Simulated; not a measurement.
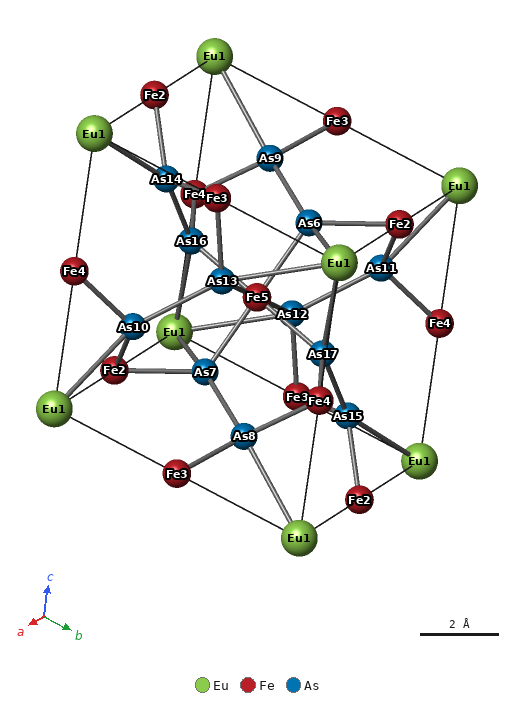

**Figure 1.** The input geometry (ball-and-stick view of the cell of the calculation, seen slightly off an axis; atoms are numbered from 1 in the order of the input).

**Run report: EuFe$_{4}$As$_{12}$, geometry relaxation (part 1 of 3)**

The run: geometry relaxation of EuFe$_{4}$As$_{12}$ (Im-3, 17 atoms in the cell). Method and program: DFT PBE, scalar-relativistic, plane waves, PAW, spin-polarised.

Figures and captions count atoms from 1; the log counts them from 0 in places.

Log
```
Warning: where an SCF of this run starts from atoms to list the orders of its open shells, Eu (site 0, from 0) starts with 6.32 μB on its 4f shell and 0.68 μB on its 5d shell, in the place of the 7.32 μB that the deck gives it: its open shells can hold no more by Hund's first rule. To start from spheres of the given moment, type scf.initial_density.shell_occupations: []
Warning: output.stress: scf.convergence.dr2_threshold = 1e-7 eV (the SCF's general default) is looser than the 1.7e-9 eV advised for a printed stress (1e-10 eV for each atom of the cell: 17). What an SCF threshold leaves in a stress goes as its square root, and in the free energy as the threshold itself, and one threshold admits the most on a small cell: of the crystals measured, under no hybrid functional and no lock of the moments, on runs that ended without the residual-converged pass, on stresses that held no estimate of that error, the worst erred by over 100 MPa in a component at 1e-7 eV an atom and by under 5 at 1e-10. Every solve of this run answers to scf.convergence.dr2_threshold, and the tensor of one is reported: a single SCF on the reported geometry and on this run's grids (its basis.xc_grid and basis.ecutrho_ratio typed), with scf.convergence.dr2_threshold at 1.7e-9 eV or tighter, prints it and tightens no other solve. Else set scf.convergence.dr2_threshold to 1.7e-9 eV or tighter. The threshold is an SCF's pass mark: one that does not reach it within its budget of iterations ends unconverged, or closes short of it on a stop that the run arms, and scf.convergence.dr2_threshold's page says what that costs each kind of run
Eu: projections on atomic orbitals take those of the free atom [Kr 4d10] 4f7 5s2 5p6 5d0 6s2, of charge +0.00 (hamiltonian.pseudopotentials.projection_atoms); the dataset's partial waves leave at most 1.0e-3 of an orbital's norm unspanned inside its sphere
Eu: output.efg is read without spin–orbit coupling, which moves field gradients at and beside such atoms by some per cent and up to a factor of two; PAW files take it under magnetization.noncollinear and magnetization.spin_orbit
Engine: dft, x86_64-unknown-linux-gnu
Pseudopotentials: kind: paw
Pseudopotential: Eu, paw, valence charge 17, recommended cutoff 420 eV (normal), Eu.paw
Pseudopotential: Fe, paw, valence charge 16, recommended cutoff 420 eV (normal), Fe.paw
Pseudopotential: As, paw, valence charge 15, recommended cutoff 420 eV (normal), As.paw
Functional definition: PBE
  parameter kappa = 0.804
  parameter beta = 0.06672455060314922
  exchange = pbe_x(kappa = kappa, mu = beta*pi^2/3)
  correlation = pbe_c(beta = beta)
Crystal: 17 atoms, lattice volume = 289.776 Å³
Basis set: ecut = 420 eV, 5721 PW (Γ), exchange–correlation on 100×100×100 points (8 copies of the dense FFT grid, shifted against one another)
Bands: 163, of which v1, the nominal top of the filled ones, is band 131 counted from 1 (130 counted from 0)
Symmetry: 24 space group operations
Space group: Im-3 (ITA 204), of the structure as read, at distance tolerance 6.6e-5 Å
Magnetic group: BNS 204.30 (UNI 1532), of the structure as read, at distance tolerance 6.6e-5 Å
k-points: 18 of 216
Non-local potential: Eu, projectors of the file, l = 0: 3, l = 1: 2, l = 2: 2, l = 3: 3
Non-local potential: Fe, projectors of the file, l = 0: 3, l = 1: 2, l = 2: 3, l = 3: 1
Non-local potential: As, projectors of the file, l = 0: 2, l = 1: 2, l = 2: 3, l = 3: 1
PAW form: soft (Blöchl's): semilocal exchange-correlation on the pseudo side does not see the compensation charge
PAW one-centre angular grid: Eu, 590 points (default); XC on 64 Gauss nodes
PAW one-centre angular grid: Fe, 590 points (default); XC on 64 Gauss nodes
PAW one-centre angular grid: As, 590 points (default); XC on 64 Gauss nodes
Initial density: superposition of atomic densities (chi_scale 0.1, normalization cell)
Starting moments: Σ|m| = 9.12 μB on 5 of 17 sites
Initial wavefunctions: pseudopotential atomic-orbital guess
Functional: x = pbe(κ = 0.804, μ = 0.2195149727645171), c = pbe(β = 0.06672455060314922)
iter 1 solved again at ethr=2.36e-3 eV; its pass at ethr=3.10e-3 eV (dr2=6.15e0 eV) is discarded
SCF iter   1: F=—  HF=-84963.589619 eV  |F-HF|=—  |Δ(HF+E_count)|=         —  Δρ=2.73e-2 (↑2.73e-2 ↓2.58e-2)  dr2=6.21e0  dr2_m=2.64e-1  M=5.015 μB ∫|m|=8.816 μB  β_m=0.30  ethr=2.36e-3  ⟨swp⟩=1.6  Hψ=26234  notcnv=0
Mixer restart at iter 1: flushing history
preconditioner: auto → Kerker (q_TF=auto, 2.681 Å⁻¹)  [metal: Δε(μ)=0.005 eV  Ē_g=8.905 eV  σ=0.050 eV  W_gap=0.05  n_scr=86 (ndim 8)  ℏωp=22.6 eV  f_vac=0.000  D(μ)=17.13/eV (n_scr^D=176)]
spin=Collinear: Kerker preconditioning applied to the charge; magnetization (m = ρ↑ − ρ↓) channel mixes plain (no charge-response kernel on spin).
SCF iter   2: F=—  HF=-84963.903438 eV  |F-HF|=—  |Δ(HF+E_count)|=   3.14e-1  Δρ=1.87e-2 (↑1.83e-2 ↓1.87e-2)  dr2=6.25e0  dr2_m=1.26e-1  M=5.000 μB ∫|m|=8.788 μB  β_m=0.51  ethr=2.36e-3  ⟨swp⟩=2.1  Hψ=7007  notcnv=0  defer=1
SCF iter   3: F=—  HF=-84967.127174 eV  |F-HF|=—  |Δ(HF+E_count)|=    3.22e0  Δρ=1.40e-2 (↑1.40e-2 ↓1.36e-2)  dr2=4.98e0  dr2_m=4.07e-2  M=5.009 μB ∫|m|=8.781 μB  β_m=0.75  ethr=2.36e-3  ⟨swp⟩=2.2  Hψ=7356  notcnv=0  defer=398
SCF iter   4: F=—  HF=-84967.922553 eV  |F-HF|=—  |Δ(HF+E_count)|=   7.95e-1  Δρ=6.69e-3 (↑6.69e-3 ↓4.33e-3)  dr2=6.89e-1  dr2_m=7.88e-3  M=5.118 μB ∫|m|=8.784 μB  β_m=0.77  ethr=1.91e-3  ⟨swp⟩=3.0  Hψ=8373  notcnv=0  defer=897
SCF iter   5: F=—  HF=-84967.739958 eV  |F-HF|=—  |Δ(HF+E_count)|=   1.83e-1  Δρ=1.17e-2 (↑1.12e-2 ↓1.17e-2)  dr2=1.44e0  dr2_m=1.29e-3  M=5.120 μB ∫|m|=8.828 μB  β_m=0.89  ethr=2.64e-4  ⟨swp⟩=3.2  Hψ=9250  notcnv=0  defer=887
SCF iter   6: F=—  HF=-84968.112608 eV  |F-HF|=—  |Δ(HF+E_count)|=   3.73e-1  Δρ=8.37e-3 (↑8.37e-3 ↓6.76e-3)  dr2=6.58e-1  dr2_m=9.87e-3  M=5.113 μB ∫|m|=8.901 μB  β_m=0.79  ethr=2.64e-4  ⟨swp⟩=3.0  Hψ=7425  notcnv=0  defer=887
SCF iter   7: F=—  HF=-84968.133034 eV  |F-HF|=—  |Δ(HF+E_count)|=         —  Δρ=1.65e-3 (↑1.65e-3 ↓5.76e-4)  dr2=2.64e-2  dr2_m=1.13e-3  M=5.094 μB ∫|m|=8.931 μB  β_m=0.79  ethr=2.52e-4  ⟨swp⟩=3.1  Hψ=7808  notcnv=0  defer=875
Mixer restart at iter 7: flushing history
SCF iter   8: F=—  HF=-84968.137002 eV  |F-HF|=—  |Δ(HF+E_count)|=   3.97e-3  Δρ=1.61e-3 (↑1.11e-3 ↓1.61e-3)  dr2=1.60e-2  dr2_m=2.41e-4  M=5.091 μB ∫|m|=8.938 μB  β_m=0.68  ethr=1.01e-5  ⟨swp⟩=2.0  Hψ=10861  notcnv=0  defer=875
SCF iter   9: F=—  HF=-84968.134526 eV  |F-HF|=—  |Δ(HF+E_count)|=   2.48e-3  Δρ=6.67e-4 (↑6.67e-4 ↓3.13e-4)  dr2=6.27e-3  dr2_m=1.33e-4  M=5.091 μB ∫|m|=8.948 μB  β_m=0.71  ethr=6.14e-6  ⟨swp⟩=2.0  Hψ=11013  notcnv=0  defer=879
SCF iter  10: F=—  HF=-84968.134016 eV  |F-HF|=—  |Δ(HF+E_count)|=   5.10e-4  Δρ=2.48e-4 (↑2.48e-4 ↓1.82e-4)  dr2=1.44e-3  dr2_m=2.97e-5  M=5.092 μB ∫|m|=8.948 μB  β_m=0.59  ethr=2.40e-6  ⟨swp⟩=2.0  Hψ=6513  notcnv=0  defer=879
SCF iter  11: F=—  HF=-84968.130071 eV  |F-HF|=—  |Δ(HF+E_count)|=   3.94e-3  Δρ=1.79e-4 (↑1.79e-4 ↓8.41e-5)  dr2=2.72e-4  dr2_m=1.93e-5  M=5.092 μB ∫|m|=8.946 μB  β_m=0.78  ethr=5.52e-7  ⟨swp⟩=2.1  Hψ=9782  notcnv=0  defer=878
SCF iter  12: F=—  HF=-84968.130210 eV  |F-HF|=—  |Δ(HF+E_count)|=   1.39e-4  Δρ=4.92e-5 (↑4.92e-5 ↓4.81e-5)  dr2=5.37e-5  dr2_m=1.59e-7  M=5.092 μB ∫|m|=8.939 μB  β_m=0.75  ethr=1.04e-7  ⟨swp⟩=2.0  Hψ=9999  notcnv=0  defer=878
SCF iter  13: F=—  HF=-84968.130215 eV  |F-HF|=—  |Δ(HF+E_count)|=   5.11e-6  Δρ=6.78e-5 (↑6.78e-5 ↓4.04e-5)  dr2=3.52e-5  dr2_m=1.46e-6  M=5.092 μB ∫|m|=8.935 μB  β_m=0.75  ethr=2.06e-8  ⟨swp⟩=2.0  Hψ=9570  notcnv=0  defer=878
SCF iter  14: F=—  HF=-84968.130218 eV  |F-HF|=—  |Δ(HF+E_count)|=   3.65e-6  Δρ=3.08e-5 (↑3.08e-5 ↓1.05e-5)  dr2=6.57e-6  dr2_m=4.38e-7  M=5.092 μB ∫|m|=8.936 μB  β_m=0.85  ethr=1.35e-8  ⟨swp⟩=2.0  Hψ=9997  notcnv=0  defer=878
SCF iter  15: F=—  HF=-84968.130220 eV  |F-HF|=—  |Δ(HF+E_count)|=   1.92e-6  Δρ=1.66e-5 (↑1.66e-5 ↓1.17e-5)  dr2=2.68e-6  dr2_m=1.84e-8  M=5.092 μB ∫|m|=8.935 μB  β_m=0.92  ethr=2.52e-9  ⟨swp⟩=2.0  Hψ=9869  notcnv=0  defer=878
SCF iter  16: F=—  HF=-84968.130220 eV  |F-HF|=—  |Δ(HF+E_count)|=   1.74e-7  Δρ=8.56e-6 (↑8.56e-6 ↓2.85e-6)  dr2=3.65e-7  dr2_m=3.02e-8  M=5.092 μB ∫|m|=8.935 μB  β_m=0.96  ethr=1.03e-9  ⟨swp⟩=2.0  Hψ=7801  notcnv=0  defer=878
SCF iter  17: F=—  HF=-84968.130220 eV  |F-HF|=—  |Δ(HF+E_count)|=   2.17e-7  Δρ=5.73e-6 (↑5.73e-6 ↓3.23e-6)  dr2=2.21e-7  dr2_m=6.97e-9  M=5.092 μB ∫|m|=8.935 μB  β_m=0.98  ethr=1.40e-10  ⟨swp⟩=2.0  Hψ=9918  notcnv=0  defer=878
SCF iter  18: F=-84968.130220 eV  HF=-84968.130220 eV  |F-HF|=3.19e-7  |Δ(HF+E_count)|=   4.78e-8  Δρ=5.86e-6 (↑5.86e-6 ↓4.57e-6)  dr2=3.25e-7  dr2_m=1.96e-9  M=5.092 μB ∫|m|=8.935 μB  ethr=8.48e-11  ⟨swp⟩=7.5  Hψ=27183  notcnv=0
SCF 1 converged in 18 iterations: F = -84968.130220 eV  dr2 = 3.25e-7
  greatest PAW one-centre occupation: 1.000 electrons in one spin orbital (limit 2), on the Fe atom at site 4 (counted from 0), in its partial waves of l = 0
relax step   1: F+E_penalty+E_count = -84968.13022011 eV  Δ(F+E_penalty+E_count) = +0.000e0 eV  max|allowed force component| = 6.470e-3 eV/Å  Δτ_max = 0.0000 Å  (18 SCF iters, dr2 threshold 2.50e-6 eV, accepted)
Initial density: handed on by an earlier stage of this run
Starting moments: Σ|m| = 9.12 μB on 5 of 17 sites; this step starts from the density that it was given
Initial wavefunctions: those handed on with the density
iter 1 solved again at ethr=7.76e-12 eV; its pass at ethr=3.10e-3 eV (dr2=2.03e-8 eV) is discarded
SCF iter   1: F=—  HF=-84968.130220 eV  |F-HF|=—  |Δ(HF+E_count)|=         —  Δρ=1.50e-6 (↑1.50e-6 ↓1.50e-6)  dr2=2.04e-8  dr2_m=3.17e-11  M=5.092 μB ∫|m|=8.935 μB  β_m=0.65  ethr=7.76e-12  ⟨swp⟩=1.0  Hψ=13829  notcnv=0
preconditioner: auto → Kerker (q_TF=auto, 2.681 Å⁻¹)  [metal: Δε(μ)=0.010 eV  Ē_g=8.801 eV  σ=0.050 eV  W_gap=0.11  n_scr=86 (ndim 8)  ℏωp=22.6 eV  f_vac=0.000  D(μ)=9.90/eV (n_scr^D=78)]
spin=Collinear: Kerker preconditioning applied to the charge; magnetization (m = ρ↑ − ρ↓) channel mixes plain (no charge-response kernel on spin).
SCF iter   2: F=-84968.130220 eV  HF=-84968.130220 eV  |F-HF|=8.16e-8  |Δ(HF+E_count)|=   1.19e-9  Δρ=4.24e-6 (↑4.24e-6 ↓1.36e-6)  dr2=7.77e-8  dr2_m=9.34e-9  M=5.092 μB ∫|m|=8.935 μB  ethr=7.76e-12  ⟨swp⟩=1.8  Hψ=18690  notcnv=0
SCF 2 converged in 2 iterations: F = -84968.130220 eV  dr2 = 7.77e-8
  greatest PAW one-centre occupation: 1.000 electrons in one spin orbital (limit 2), on the Fe atom at site 3 (counted from 0), in its partial waves of l = 0
relax step   2: F+E_penalty+E_count = -84968.13022033 eV  Δ(F+E_penalty+E_count) = -2.189e-7 eV  max|allowed force component| = 6.454e-3 eV/Å  Δτ_max = 0.0000 Å  (2 SCF iters, accepted)
```

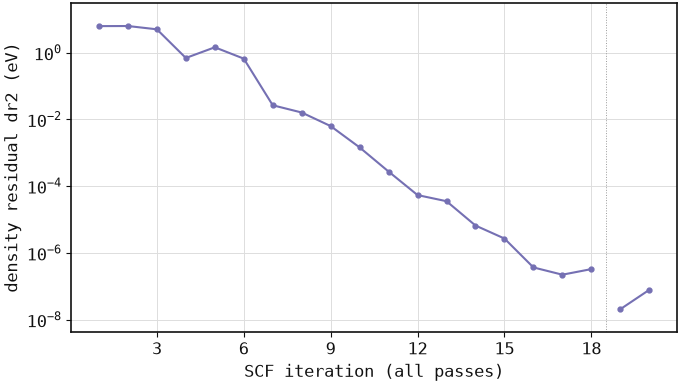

**Figure 2.** Convergence of the self-consistent field: density residual dr2 against the SCF iteration. The dotted lines part the SCF passes of the relaxation: geometry steps, rejected trials and re-solves on a re-selected basis. The passes take 18 and 2 iterations.

```
SCF converged after 2 iterations
Magnetization: 5.0924 μB (133.0462 up, 127.9538 down)
Absolute magnetization: 8.9425 μB (∫|ρ↑−ρ↓|, with the PAW one-centre terms)
Spin contamination: 1.6283 ħ² per cell (⟨S²⟩ above its minimum at these occupations)
Per-site moments (μB) at R_I (Å): [(6.647494083475081, 1.2975860655318463), (-0.4029189635850098, 0.9737442215809583), (-0.40291896358501017, 0.973744221580958), (-0.4029189635850101, 0.9737442215809582), (-0.40291896358501034, 0.9737442215809587), (-0.0017352637774796468, 0.9737442215809583), (-0.0017352637774789865, 0.9737442215809583), (-0.0017352637774791701, 0.9737442215809583), (-0.0017352637774794876, 0.9737442215809587), (-0.0017352637774789251, 0.9737442215809587), (-0.0017352637774790095, 0.9737442215809587), (-0.0017352637774793382, 0.9737442215809583), (-0.0017352637774793742, 0.973744221580958), (-0.0017352637774787252, 0.9737442215809587), (-0.0017352637774787254, 0.9737442215809587), (-0.0017352637774795045, 0.9737442215809583), (-0.0017352637774790678, 0.9737442215809582)]
Free energy (F): -84968.130220 eV
Harris-Foulkes:  -84968.130220 eV  (|F-HF|=8.16e-8)
Internal energy: -84968.117850 eV  (E = F + TS)
E sigma→0 (E₀):  -84968.124035 eV
Entropy (-TS):   -0.012370 eV (-0.728 meV/atom)
Fermi energy:    13.638943 eV
--- Per-component energies (eV) ---
  E_band       = -3258.154374
  E_kinetic    = 3026.135828
  E_local      = -29728.845252  (includes V_loc(G=0)·N_el)
  E_nonlocal   = -6722.621836
  E_hartree    = 15285.899978
  E_xc         = -1614.601950
  E_vxc        = -1782.413435  (∫ρ·V_xc dr)
  E_paw        = -33867.256791  (= ΣΔE_a)
  E_vpaw       = 1377.772622  (= ΣTr[D̂ρ^β])
  E_aug_tail   = 0.003317  (compensation charges beyond the density's cutoff)
  E_ewald      = -31346.831144
  E_smearing   = -0.012370  (= −TS)
  E_closure    = 0.000000  (closes the sum)
  Σ components = -84968.130220   (vs F -84968.130220, Δ=0.00e0)
--- Forces (eV/Å), atoms counted from 1 ---
  atom   1  Eu    -0.00000000     0.00000000    -0.00000000
  atom   2  Fe     0.00000000     0.00000000    -0.00000000
  atom   3  Fe     0.00000000    -0.00000000    -0.00000000
  atom   4  Fe     0.00000000    -0.00000000     0.00000000
  atom   5  Fe     0.00000000    -0.00000000     0.00000000
  atom   6  As     0.00000000     0.00008596    -0.00645375
  atom   7  As    -0.00000000    -0.00008596     0.00645375
  atom   8  As    -0.00000000    -0.00008596    -0.00645375
  atom   9  As     0.00000000     0.00008596     0.00645375
  atom  10  As     0.00645375    -0.00000000     0.00008596
  atom  11  As    -0.00645375     0.00000000    -0.00008596
  atom  12  As     0.00645375     0.00000000    -0.00008596
  atom  13  As    -0.00645375     0.00000000     0.00008596
  atom  14  As    -0.00008596    -0.00645375     0.00000000
  atom  15  As     0.00008596     0.00645375     0.00000000
  atom  16  As    -0.00008596     0.00645375     0.00000000
  atom  17  As     0.00008596    -0.00645375    -0.00000000
  max |Σ_I F_I| component: 3.47e-18 eV/Å
--- Stress (GPa, compression-positive) ---
        0.480130      -0.000000       0.000000
       -0.000000       0.480130      -0.000000
       -0.000000       0.000000       0.480130
  P = ⅓ Tr σ = 0.4801 GPa (4.801 kbar)
--- PAW observables at the nuclei: V_zz in 10²¹ V/m², potentials from the cell's mean, atoms counted from 1 ---
  atom   1  Eu V_zz =    -0.000000   η = 0.0000   by run symmetry: forbidden   C_q = -0.0000 MHz
            electrostatic potential = -11498.205103 V   contact ρ = 3677776.625022 e/Å³   contact ρ_s (e/Å³): all electrons +7.685566, valence +65.879094
  atom   2  Fe V_zz =    +2.825892   η = 0.0000   by run symmetry: allowed   C_q = +10.9328 MHz
            electrostatic potential = -3209.064067 V   contact ρ = 100572.896747 e/Å³   contact ρ_s (e/Å³): all electrons +0.146345, valence -0.772559
  atom   3  Fe V_zz =    +2.825892   η = 0.0000   by run symmetry: allowed   C_q = +10.9328 MHz
            electrostatic potential = -3209.064067 V   contact ρ = 100572.896747 e/Å³   contact ρ_s (e/Å³): all electrons +0.146345, valence -0.772559
  atom   4  Fe V_zz =    +2.825892   η = 0.0000   by run symmetry: allowed   C_q = +10.9328 MHz
            electrostatic potential = -3209.064067 V   contact ρ = 100572.896747 e/Å³   contact ρ_s (e/Å³): all electrons +0.146345, valence -0.772559
  atom   5  Fe V_zz =    +2.825892   η = 0.0000   by run symmetry: allowed   C_q = +10.9328 MHz
            electrostatic potential = -3209.064067 V   contact ρ = 100572.896747 e/Å³   contact ρ_s (e/Å³): all electrons +0.146345, valence -0.772559
  atom   6  As V_zz =   -13.212779   η = 0.4250   by run symmetry: allowed   C_q = -99.3594 MHz
            electrostatic potential = -4519.345942 V   contact ρ = 235505.116529 e/Å³   contact ρ_s (e/Å³): all electrons +0.608514, valence +0.591119
  atom   7  As V_zz =   -13.212779   η = 0.4250   by run symmetry: allowed   C_q = -99.3594 MHz
            electrostatic potential = -4519.345942 V   contact ρ = 235505.116529 e/Å³   contact ρ_s (e/Å³): all electrons +0.608514, valence +0.591119
  atom   8  As V_zz =   -13.212779   η = 0.4250   by run symmetry: allowed   C_q = -99.3594 MHz
            electrostatic potential = -4519.345942 V   contact ρ = 235505.116529 e/Å³   contact ρ_s (e/Å³): all electrons +0.608514, valence +0.591119
  atom   9  As V_zz =   -13.212779   η = 0.4250   by run symmetry: allowed   C_q = -99.3594 MHz
            electrostatic potential = -4519.345942 V   contact ρ = 235505.116529 e/Å³   contact ρ_s (e/Å³): all electrons +0.608514, valence +0.591119
  atom  10  As V_zz =   -13.212779   η = 0.4250   by run symmetry: allowed   C_q = -99.3594 MHz
            electrostatic potential = -4519.345942 V   contact ρ = 235505.116529 e/Å³   contact ρ_s (e/Å³): all electrons +0.608514, valence +0.591119
  atom  11  As V_zz =   -13.212779   η = 0.4250   by run symmetry: allowed   C_q = -99.3594 MHz
            electrostatic potential = -4519.345942 V   contact ρ = 235505.116529 e/Å³   contact ρ_s (e/Å³): all electrons +0.608514, valence +0.591119
  atom  12  As V_zz =   -13.212779   η = 0.4250   by run symmetry: allowed   C_q = -99.3594 MHz
            electrostatic potential = -4519.345942 V   contact ρ = 235505.116529 e/Å³   contact ρ_s (e/Å³): all electrons +0.608514, valence +0.591119
  atom  13  As V_zz =   -13.212779   η = 0.4250   by run symmetry: allowed   C_q = -99.3594 MHz
            electrostatic potential = -4519.345942 V   contact ρ = 235505.116529 e/Å³   contact ρ_s (e/Å³): all electrons +0.608514, valence +0.591119
  atom  14  As V_zz =   -13.212779   η = 0.4250   by run symmetry: allowed   C_q = -99.3594 MHz
            electrostatic potential = -4519.345942 V   contact ρ = 235505.116529 e/Å³   contact ρ_s (e/Å³): all electrons +0.608514, valence +0.591119
  atom  15  As V_zz =   -13.212779   η = 0.4250   by run symmetry: allowed   C_q = -99.3594 MHz
            electrostatic potential = -4519.345942 V   contact ρ = 235505.116529 e/Å³   contact ρ_s (e/Å³): all electrons +0.608514, valence +0.591119
  atom  16  As V_zz =   -13.212779   η = 0.4250   by run symmetry: allowed   C_q = -99.3594 MHz
            electrostatic potential = -4519.345942 V   contact ρ = 235505.116529 e/Å³   contact ρ_s (e/Å³): all electrons +0.608514, valence +0.591119
  atom  17  As V_zz =   -13.212779   η = 0.4250   by run symmetry: allowed   C_q = -99.3594 MHz
            electrostatic potential = -4519.345942 V   contact ρ = 235505.116529 e/Å³   contact ρ_s (e/Å³): all electrons +0.608514, valence +0.591119
--- Band table (eV; the first three rows and the last of 36) ---
```

Time and hardware: the PBE relaxation behind this (17 atoms in its input) took 1.7 min of wall time on 4 threads of Intel Xeon at 2.7 GHz, with a peak memory of 2.2 GiB. The command was `dft run input.yaml --threads 4 --pin off --max-ram 10240MiB --backend cpu --events-out ev --progress --plain --runs-dir out`. The host was shared, and the program was a development build.
